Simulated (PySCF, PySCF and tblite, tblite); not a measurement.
# C₈H₁₃+: a path driven as a shift of bonds, and NMR exchange

Aim: the barrier and rate of a shift of bonds in C₈H₁₃+ (`C=C[C+]1C[C@@H](C)[C@@H]1C`), and what it does to NMR lines.

Programs: PySCF 2.14.0 with density-fitted response routines of our own, and tblite 0.8.0. All values are computed, except where a source is named. Atoms count from 0 throughout.

## (1) The starting structure

21 atoms, charge 1, multiplicity 1; geometry from: force field or distance geometry start.

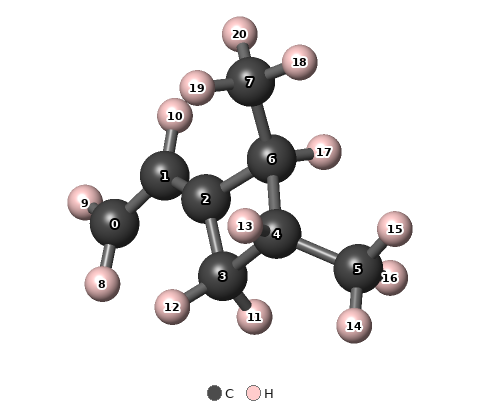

The starting geometry (carbon dark grey, hydrogen pink), atoms numbered.

## (2) GFN2-xTB relaxation, start minimum

The job: settings as JSON, then the geometry in Å.

```
{"job": {"xc": "GFN2-xTB", "basis": "xTB", "kind": "relax"}, "charge": 1, "multiplicity": 1}
C      3.187500    -0.512600    -0.122400
C      2.163200     0.336900     0.107100
C      0.816300     0.014300    -0.116500
C      0.121400    -1.246300    -0.317700
C     -1.208400    -0.473600    -0.267000
C     -2.303900    -1.035200     0.614700
C     -0.403900     0.731800     0.288300
C     -0.637800     2.065500    -0.390600
H      3.024700    -1.510900    -0.516000
H      4.199200    -0.211200     0.079800
H      2.381600     1.322800     0.505100
H      0.274100    -1.963300     0.514700
H      0.327000    -1.748900    -1.250700
H     -1.597800    -0.291200    -1.288300
H     -2.691000    -1.962100     0.206400
H     -3.134900    -0.327800     0.707700
H     -1.929800    -1.234200     1.631700
H     -0.465600     0.821800     1.384400
H     -1.651600     2.431400    -0.165100
H     -0.544300     1.988100    -1.477800
H      0.065000     2.821600    -0.039300
```

Launch:

```bash
$ OMP_NUM_THREADS=1 python ens_run.py task.json out
```

One launch serves the whole session.

What it wrote:

```text
step      E/eV     max force
  0    -632.55793    2.084
  1    -632.66058    1.346
  2    -632.72802    0.498
  3    -632.74089    0.308
  4    -632.75037    0.275
  5    -632.75767    0.310
  6    -632.76899    0.298
  7    -632.77667    0.196
  8    -632.78090    0.170
  9    -632.78362    0.163
 10    -632.78637    0.117
 11    -632.78908    0.104
 12    -632.79123    0.130
 13    -632.79311    0.126
 14    -632.79506    0.124
 15    -632.79687    0.092
 16    -632.79815    0.065
 17    -632.79897    0.074
 18    -632.79967    0.071
 19    -632.80048    0.058
 20    -632.80132    0.057
 21    -632.80200    0.063
 22    -632.80252    0.064
 23    -632.80298    0.056
 24    -632.80345    0.050
 25    -632.80395    0.042
 26    -632.80439    0.041
 27    -632.80474    0.044
 28    -632.80505    0.042
 29    -632.80534    0.034
 30    -632.80561    0.035
 31    -632.80584    0.038
 32    -632.80602    0.036
 33    -632.80620    0.033
 34    -632.80643    0.041
 35    -632.80671    0.041
 36    -632.80699    0.034
 37    -632.80726    0.040
 38    -632.80755    0.041
 39    -632.80791    0.048
 40    -632.80830    0.044
 41    -632.80863    0.034
 42    -632.80885    0.033
 43    -632.80900    0.031
 44    -632.80913    0.026
 45    -632.80925    0.025
 46    -632.80934    0.021
 47    -632.80941    0.016
 48    -632.80948    0.018
 49    -632.80956    0.024
 50    -632.80965    0.025
 51    -632.80972    0.018
 52    -632.80979    0.018
 53    -632.80986    0.021
 54    -632.80996    0.030
 55    -632.81009    0.034
 56    -632.81024    0.029
 57    -632.81039    0.028
 58    -632.81054    0.026
 59    -632.81071    0.031
 60    -632.81091    0.032
 61    -632.81113    0.034
 62    -632.81137    0.034
 63    -632.81166    0.049
 64    -632.81202    0.061
 65    -632.81235    0.046
 66    -632.81256    0.033
 67    -632.81271    0.029
 68    -632.81286    0.035
 69    -632.81306    0.045
 70    -632.81330    0.045
 71    -632.81357    0.033
 72    -632.81378    0.033
 73    -632.81400    0.040
 74    -632.81420    0.031
 75    -632.81434    0.033
 76    -632.81442    0.021
 77    -632.81451    0.024
 78    -632.81460    0.018
 79    -632.81469    0.013
 80    -632.81474    0.015
 81    -632.81478    0.016
 82    -632.81482    0.014
 83    -632.81488    0.016
 84    -632.81493    0.016
 85    -632.81498    0.019
 86    -632.81504    0.017
 87    -632.81512    0.026
 88    -632.81524    0.028
 89    -632.81541    0.030
 90    -632.81561    0.031
 91    -632.81580    0.030
 92    -632.81595    0.027
 93    -632.81607    0.021
 94    -632.81617    0.018
 95    -632.81624    0.014
 96    -632.81629    0.015
 97    -632.81633    0.018
 98    -632.81637    0.020
 99    -632.81642    0.020
100    -632.81647    0.016
101    -632.81652    0.013
102    -632.81656    0.014
103    -632.81659    0.015
104    -632.81664    0.019
105    -632.81670    0.024
106    -632.81675    0.022
107    -632.81679    0.013
108    -632.81681    0.011
109    -632.81682    0.011
110    -632.81684    0.011
111    -632.81687    0.010
112    -632.81688    0.010
113    -632.81690    0.009
114    -632.81691    0.009
115    -632.81693    0.008
116    -632.81694    0.009
117    -632.81695    0.009
118    -632.81696    0.008
119    -632.81697    0.007
120    -632.81699    0.006
121    -632.81700    0.007
122    -632.81700    0.005
123    -632.81701    0.005
124    -632.81701    0.004
125    -632.81701    0.004
126    -632.81701    0.003
```

Hardware: 1 thread of Arm Neoverse V2, shared host.

Relaxing gained 0.259 eV and moved the atoms by 0.23 Å on average (rms).

## (3) Relaxed scan, to the middle

The job: settings as JSON, then the geometry in Å.

```
{"job": {"xc": "GFN2-xTB", "basis": "xTB", "coordinate": [["d", [18, 7], 1], ["d", [18, 2], -1]], "kind": "drive"}, "charge": 1, "multiplicity": 1}
C      3.169314    -0.456412    -0.280777
C      2.150352     0.392049    -0.023078
C      0.820375    -0.042472     0.130394
C      0.144551    -1.318150    -0.129957
C     -1.182303    -0.528058    -0.243888
C     -2.376742    -1.038738     0.529539
C     -0.420671     0.710841     0.329893
C     -0.553693     2.101221    -0.277765
H      3.009016    -1.513300    -0.431835
H      4.188058    -0.107490    -0.339010
H      2.345120     1.447756     0.117963
H      0.138413    -2.010678     0.714906
H      0.502502    -1.882453    -0.992653
H     -1.441648    -0.354504    -1.288147
H     -2.736576    -1.965785     0.089822
H     -3.185376    -0.313156     0.495002
H     -2.127036    -1.227473     1.570983
H     -0.662676     0.786530     1.396803
H     -1.589568     2.421591    -0.207644
H     -0.260772     2.091269    -1.324387
H      0.060440     2.824355     0.252266
```

What it wrote:

```text
point  coordinate     E/eV
  0     -2.247     -632.77838
  1     -2.051     -632.75129
  2     -1.892     -632.79862
  3     -1.742     -632.81330
  4     -1.591     -632.80499
  5     -1.443     -632.77088
  6     -1.293     -632.70956
  7     -1.136     -632.63412
  8     -0.980     -632.56076
  9     -0.827     -632.46524
 10     -0.668     -632.36054
 11     -0.509     -632.25108
 12     -0.344     -632.15477
 13     -0.180     -632.07586
 14     -0.021     -632.00925
```

Hardware: 1 thread of Arm Neoverse V2, shared host.

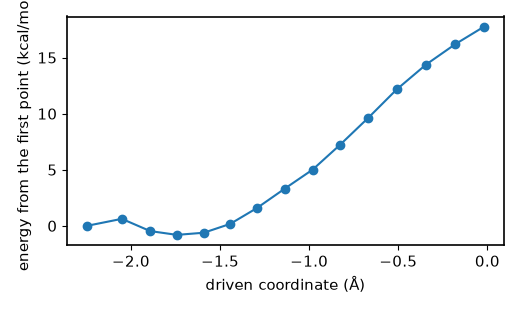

Energy along the scan.

## (4) Relaxed scan, from the middle, back

The job: settings as JSON, then the geometry in Å.

```
{"job": {"xc": "GFN2-xTB", "basis": "xTB", "coordinate": [["d", [18, 7], 1], ["d", [18, 2], -1]], "kind": "drive"}, "charge": 1, "multiplicity": 1}
C      2.899693    -0.523494    -0.149601
C      1.999302     0.373575     0.228818
C      0.605152     0.331772    -0.230015
C     -0.205278    -0.849654    -0.746055
C     -1.463777    -0.303530    -0.027595
C     -2.022645    -1.193653     1.065709
C     -0.614727     0.878591     0.472891
C     -0.306380     1.855252    -0.616525
H      2.665456    -1.317985    -0.839073
H      3.901622    -0.504404     0.239568
H      2.245318     1.168365     0.920478
H      0.147907    -1.772595    -0.288837
H     -0.257819    -0.990394    -1.822938
H     -2.267930    -0.004335    -0.700893
H     -2.448096    -2.093607     0.630629
H     -2.811739    -0.675098     1.603786
H     -1.251096    -1.480202     1.775703
H     -0.645339     1.218486     1.498470
H      0.609606     1.197572    -1.166660
H      0.154875     2.785074    -0.303340
H     -1.029422     1.944990    -1.421645
```

What it wrote:

```text
point  coordinate     E/eV
  0     -0.197     -632.08446
  1     -0.356     -632.16243
  2     -0.513     -632.25642
  3     -0.669     -632.35792
  4     -0.822     -632.46404
  5     -0.969     -632.55036
  6     -1.119     -632.63033
  7     -1.267     -632.68987
```

Hardware: 1 thread of Arm Neoverse V2, shared host.

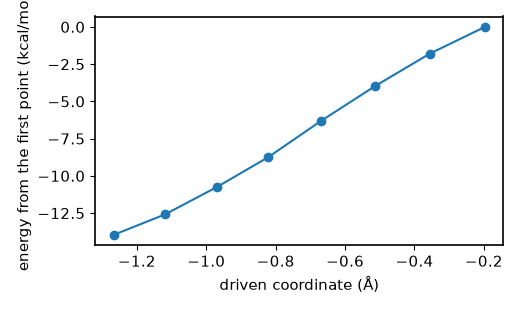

Energy along the scan.

## (5) Relaxed scan, from the middle, on

job is that of step 4.

What it wrote:

```text
point  coordinate     E/eV
  0      0.119     -631.95547
  1      0.288     -631.90583
  2      0.472     -631.92213
  3      0.642     -632.00334
  4      0.795     -632.08415
  5      0.937     -632.12491
  6      1.072     -632.10868
  7      1.215     -632.19554
```

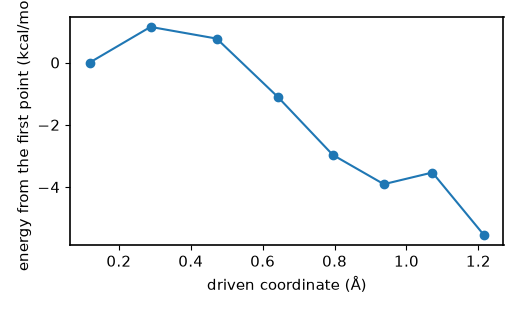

Energy along the scan.

## (6) Nudged elastic band, leg 1

The job: settings as JSON, then the geometry in Å.

```
{"job": {"xc": "GFN2-xTB", "basis": "xTB", "kind": "neb"}, "charge": 1, "multiplicity": 1}
C      3.124374    -0.559192    -0.455396
C      2.149608     0.322981    -0.145438
C      0.817606    -0.066832     0.088803
C      0.087573    -1.322485    -0.115613
C     -1.216695    -0.489409    -0.169344
C     -2.381901    -0.951404     0.675832
C     -0.384835     0.729988     0.346424
C     -0.501730     2.117878    -0.270104
H      2.921900    -1.610914    -0.591205
H      4.148783    -0.243739    -0.573860
H      2.384984     1.372892    -0.024300
H      0.103270    -2.001687     0.739906
H      0.379867    -1.911534    -0.986412
H     -1.526772    -0.320347    -1.200393
H     -2.793061    -1.873141     0.271501
H     -3.169102    -0.201951     0.674308
H     -2.080948    -1.133035     1.704917
H     -0.567010     0.825072     1.423545
H     -0.260636     2.088798    -1.329509
H      0.161342     2.824706     0.221621
H     -1.521515     2.474127    -0.153307
```

What it wrote:

```text
image   E - E0 / eV
  0       0.0000
  1       0.0131
  2       0.0463
  3       0.1551
  4       0.4568
  5       6.6872
  6       0.6835
```

The run did not converge, so its numbers are no properties of the molecule.

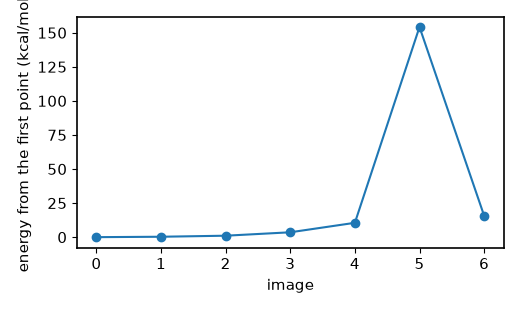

Energy along the band.

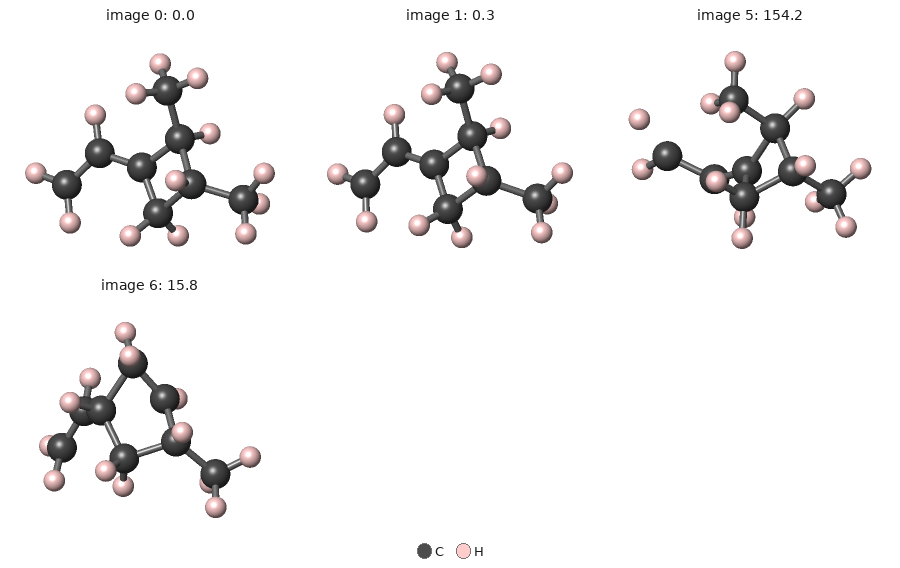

Images along the band, with energies in kcal/mol.

## (7) Saddle search, leg 1

The job: settings as JSON, then the geometry in Å.

```
{"job": {"xc": "GFN2-xTB", "basis": "xTB", "kind": "saddle"}, "charge": 1, "multiplicity": 1}
C      2.868805    -0.531995    -0.097530
C      1.965746     0.376228     0.228857
C      0.599600     0.393759    -0.359391
C     -0.232242    -0.824516    -0.797022
C     -1.467647    -0.299757    -0.031879
C     -1.975126    -1.199719     1.078124
C     -0.630131     0.894149     0.442714
C     -0.339953     1.875758    -0.591513
H      2.672792    -1.306126    -0.820385
H      3.839333    -0.543347     0.364592
H      2.174947     1.148771     0.954885
H      0.163293    -1.732207    -0.345963
H     -0.337971    -0.978489    -1.867773
H     -2.297283    -0.007828    -0.677558
H     -2.403062    -2.104779     0.655511
H     -2.750506    -0.692472     1.646491
H     -1.171959    -1.477409     1.756445
H     -0.552160     1.156592     1.488318
H      0.692152     1.113662    -1.266833
H      0.175129     2.784350    -0.307118
H     -0.993758     1.955374    -1.452971
```

What it wrote:

```text
step      E/eV     max force
  0    -631.90583   0.2286
  1    -631.90512   0.0647
  2    -631.90629   0.1849
  3    -631.90603   0.0162
  4    -631.90676   0.0475
  5    -631.90636   0.0054
  6    -631.90679   0.0070
  7    -631.90711   0.0148
  8    -631.90736   0.0153
  9    -631.90752   0.0153
 10    -631.90760   0.0158
 11    -631.90762   0.0000
lowest wavenumbers (cm-1): -601.9 59.3 101.2 196.2 233.6 282.8
```

Hardware: 1 thread of Arm Neoverse V2, shared host.

Point group C1; 1 imaginary mode, 602i cm⁻¹, carried by H18, C2, C7. Steps downhill from it reached both ends.

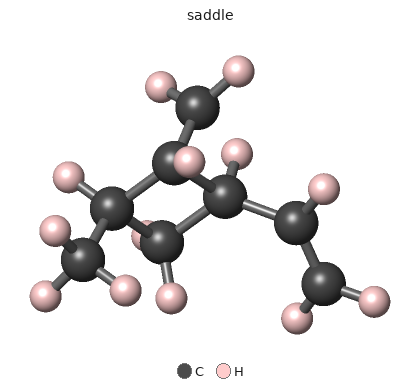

The saddle point.

## (8) Shieldings, start: PBE0/pcSseg-1 in chloroform

The job: settings as JSON, then the geometry in Å.

```
{"job": {"kind": "nmr", "xc": "PBE0", "basis": "pcSseg-1", "solvent": "chloroform", "pop": false}, "charge": 1, "multiplicity": 1}
C      3.124374    -0.559192    -0.455396
C      2.149608     0.322981    -0.145438
C      0.817606    -0.066832     0.088803
C      0.087573    -1.322485    -0.115613
C     -1.216695    -0.489409    -0.169344
C     -2.381901    -0.951404     0.675832
C     -0.384835     0.729988     0.346424
C     -0.501730     2.117878    -0.270104
H      2.921900    -1.610914    -0.591205
H      4.148783    -0.243739    -0.573860
H      2.384984     1.372892    -0.024300
H      0.103270    -2.001687     0.739906
H      0.379867    -1.911534    -0.986412
H     -1.526772    -0.320347    -1.200393
H     -2.793061    -1.873141     0.271501
H     -3.169102    -0.201951     0.674308
H     -2.080948    -1.133035     1.704917
H     -0.567010     0.825072     1.423545
H     -0.260636     2.088798    -1.329509
H      0.161342     2.824706     0.221621
H     -1.521515     2.474127    -0.153307
```

What it wrote:

```text
coarse grid: 16752 points
cycle   1  E = -311.8965165968  dE =  1.177e+00  |g| = 3.939e-01  |ddm| = 4.058e+00
cycle   2  E = -311.8842000199  dE =  1.232e-02  |g| = 4.641e-01  |ddm| = 7.621e-01
cycle   3  E = -311.9358939655  dE = -5.169e-02  |g| = 6.797e-02  |ddm| = 3.894e-01
cycle   4  E = -311.9366883097  dE = -7.943e-04  |g| = 4.011e-02  |ddm| = 8.470e-02
cycle   5  E = -311.9371153004  dE = -4.270e-04  |g| = 7.664e-03  |ddm| = 3.565e-02
cycle   6  E = -311.9371298833  dE = -1.458e-05  |g| = 1.753e-03  |ddm| = 7.572e-03
cycle   7  E = -311.9371306022  dE = -7.189e-07  |g| = 2.935e-04  |ddm| = 1.562e-03
final grid: 159504 points
cycle   8  E = -311.9871494464  dE = -5.667e-05  |g| = 8.699e-03  |ddm| = 5.007e-02
cycle   9  E = -311.9871487820  dE =  6.644e-07  |g| = 8.975e-03  |ddm| = 1.576e-02
cycle  10  E = -311.9871696011  dE = -2.082e-05  |g| = 7.670e-04  |ddm| = 8.097e-03
cycle  11  E = -311.9871697419  dE = -1.408e-07  |g| = 2.172e-04  |ddm| = 8.983e-04
cycle  12  E = -311.9871697523  dE = -1.043e-08  |g| = 9.701e-05  |ddm| = 2.375e-04
cycle  13  E = -311.9871697547  dE = -2.372e-09  |g| = 2.314e-05  |ddm| = 9.820e-05
cycle  14  E = -311.9871697548  dE = -1.361e-10  |g| = 4.967e-06  |ddm| = 2.371e-05
converged SCF energy = -311.9871697548

GIAO shielding tensors (ppm)
atom      isotropic    diamagn.    paramagn.     s11        s22        s33       span
  0 C       -5.662     254.973    -260.635   -126.383    -63.245    172.643    299.026
  1 C       42.335     253.970    -211.635    -65.348     24.438    167.915    233.263
  2 C     -113.509     265.233    -378.742   -263.902   -224.071    147.446    411.348
  3 C      133.035     254.130    -121.096    111.816    125.614    161.674     49.858
  4 C      150.505     254.596    -104.091    131.676    155.600    164.237     32.561
  5 C      164.759     245.995     -81.236    151.494    156.596    186.188     34.693
  6 C      114.718     254.816    -140.099     87.215    105.982    150.956     63.741
  7 C      169.606     246.660     -77.054    151.031    169.775    188.010     36.978
  8 H       22.760      30.325      -7.566     17.075     23.196     28.008     10.933
  9 H       22.780      26.010      -3.230     18.656     23.395     26.288      7.632
 10 H       23.359      31.188      -7.829     20.278     21.674     28.124      7.846
 11 H       27.968      30.951      -2.983     23.462     27.756     32.685      9.223
 12 H       27.304      31.856      -4.553     23.123     26.238     32.550      9.427
 13 H       29.286      33.943      -4.657     26.135     28.047     33.675      7.539
 14 H       29.916      28.204       1.712     25.551     27.273     36.923     11.372
 15 H       29.824      28.882       0.942     25.306     27.916     36.249     10.943
 16 H       30.424      30.141       0.283     27.006     28.477     35.790      8.783
 17 H       27.599      32.591      -4.993     23.078     29.559     30.159      7.082
 18 H       30.331      30.862      -0.531     26.834     28.319     35.840      9.005
 19 H       29.754      29.335       0.419     25.391     27.041     36.830     11.439
 20 H       29.775      28.994       0.781     24.857     28.569     35.900     11.043
```

Wall time 27 s (1 thread of Arm Neoverse V2, shared host); peak memory 1.1 GiB.

This run: HOMO -9.98 eV, LUMO -5.14 eV.

## (9) Shieldings, saddle of leg 1: PBE0/pcSseg-1 in chloroform

The job: settings as JSON, then the geometry in Å.

```
{"job": {"kind": "nmr", "xc": "PBE0", "basis": "pcSseg-1", "solvent": "chloroform", "pop": false}, "charge": 1, "multiplicity": 1}
C      2.784468    -0.610832     0.036003
C      1.938365     0.389753     0.200081
C      0.589397     0.433614    -0.433020
C     -0.258401    -0.774866    -0.875083
C     -1.462826    -0.294263    -0.037666
C     -1.872606    -1.227306     1.085532
C     -0.633335     0.908083     0.420671
C     -0.362175     1.902216    -0.594602
H      2.571371    -1.458326    -0.593223
H      3.733547    -0.617422     0.541110
H      2.177119     1.231707     0.834871
H      0.157939    -1.701079    -0.486721
H     -0.413312    -0.876317    -1.946298
H     -2.336604    -0.015268    -0.627494
H     -2.304195    -2.135998     0.675604
H     -2.618491    -0.752155     1.717028
H     -1.017175    -1.496292     1.700331
H     -0.507684     1.143699     1.468027
H      0.702782     1.154713    -1.327618
H      0.152412     2.809922    -0.305779
H     -1.020598     1.986415    -1.451754
```

What it wrote:

```text
coarse grid: 16752 points
cycle   1  E = -311.8471694745  dE =  1.366e+00  |g| = 4.381e-01  |ddm| = 4.041e+00
cycle   2  E = -311.8292639009  dE =  1.791e-02  |g| = 5.252e-01  |ddm| = 9.826e-01
cycle   3  E = -311.8985052165  dE = -6.924e-02  |g| = 6.460e-02  |ddm| = 5.125e-01
cycle   4  E = -311.8991844700  dE = -6.793e-04  |g| = 3.930e-02  |ddm| = 7.553e-02
cycle   5  E = -311.8995590789  dE = -3.746e-04  |g| = 7.144e-03  |ddm| = 3.358e-02
cycle   6  E = -311.8995707933  dE = -1.171e-05  |g| = 1.971e-03  |ddm| = 6.720e-03
cycle   7  E = -311.8995717369  dE = -9.436e-07  |g| = 3.271e-04  |ddm| = 1.700e-03
final grid: 159504 points
cycle   8  E = -311.9489997134  dE = -5.680e-05  |g| = 8.589e-03  |ddm| = 4.334e-02
cycle   9  E = -311.9489967585  dE =  2.955e-06  |g| = 9.377e-03  |ddm| = 1.619e-02
cycle  10  E = -311.9490192397  dE = -2.248e-05  |g| = 1.092e-03  |ddm| = 8.695e-03
cycle  11  E = -311.9490195096  dE = -2.699e-07  |g| = 2.578e-04  |ddm| = 1.046e-03
cycle  12  E = -311.9490195237  dE = -1.408e-08  |g| = 1.039e-04  |ddm| = 2.553e-04
cycle  13  E = -311.9490195263  dE = -2.568e-09  |g| = 2.428e-05  |ddm| = 9.843e-05
cycle  14  E = -311.9490195264  dE = -1.398e-10  |g| = 4.266e-06  |ddm| = 2.150e-05
converged SCF energy = -311.9490195264

GIAO shielding tensors (ppm)
atom      isotropic    diamagn.    paramagn.     s11        s22        s33       span
  0 C       48.238     254.952    -206.714    -80.225     50.576    174.363    254.588
  1 C       53.323     252.260    -198.937    -50.819     70.963    139.826    190.646
  2 C      179.139     265.007     -85.867     89.907    161.620    285.891    195.985
  3 C      160.519     249.375     -88.856    138.466    165.424    177.667     39.202
  4 C      157.259     253.368     -96.109    138.282    166.028    167.468     29.186
  5 C      165.553     246.239     -80.686    151.065    159.682    185.910     34.845
  6 C      134.081     255.835    -121.754     98.371    145.733    158.140     59.769
  7 C       95.400     255.999    -160.599     44.190     78.217    163.793    119.603
  8 H       25.241      31.462      -6.221     20.161     24.692     30.870     10.708
  9 H       25.112      27.327      -2.215     21.756     24.635     28.945      7.189
 10 H       26.400      30.495      -4.095     22.919     25.280     31.001      8.082
 11 H       29.222      33.003      -3.781     25.282     28.278     34.107      8.825
 12 H       29.157      30.846      -1.690     25.026     26.177     36.267     11.241
 13 H       29.461      32.297      -2.836     23.990     28.892     35.500     11.510
 14 H       30.078      28.531       1.547     25.676     27.101     37.458     11.782
 15 H       30.053      28.612       1.441     25.303     27.222     37.634     12.332
 16 H       30.322      30.750      -0.427     26.170     29.811     34.985      8.815
 17 H       27.793      33.188      -5.395     23.461     25.485     34.435     10.974
 18 H       27.933      29.725      -1.792     22.904     28.003     32.892      9.988
 19 H       26.492      29.644      -3.152     22.760     23.634     33.082     10.322
 20 H       26.318      30.104      -3.786     22.117     23.752     33.086     10.968
```

It took 27 s on 1 thread of Arm Neoverse V2, shared host; peak memory 1.1 GiB.

In short: HOMO -8.88 eV, LUMO -2.28 eV.

[end of part 1 of 2]
